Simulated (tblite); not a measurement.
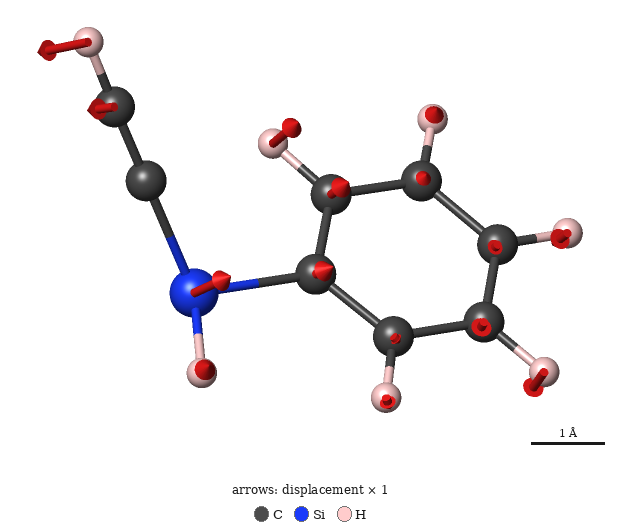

This is a relaxation of C8H7Si (multiplicity 2). The starting structure is drawn; red arrows show the displacements, at their true length. The two geometries are superimposed by the best rigid fit.

A ball-and-stick model, seen at a tilt.

These are results of GFN2-xTB geometry optimisation, gas phase in tblite 0.8.0, not measurements. 

What did the optimiser do to the structure, and how much energy did it gain?

Over 90 geometry steps the energy falls by 4.07 kcal/mol. The atom that moves furthest after the best rigid fit is an H atom (1.13 Å). Largest moves by element: H 1.13 Å, Si 0.90 Å, C 0.60 Å. Near-neighbour distances that change, for instance: H–Si 1.489 → 1.449 Å, C–Si 1.878 → 1.840 Å, C–Si 1.851 → 1.815 Å, C–C 1.398 → 1.378 Å. Among the angles between lasting bonds that change: C–Si–H 109.1° → 121.9°, C–Si–H 111.1° → 118.6°, C–Si–C 112.7° → 118.7°.

The GFN2-xTB geometry optimisation behind this (16 atoms in its input) took 0.72 s (wall time) on one thread of Arm Neoverse V1, with a peak memory of 0.18 GiB. The host was shared with other jobs, which can slow a run.
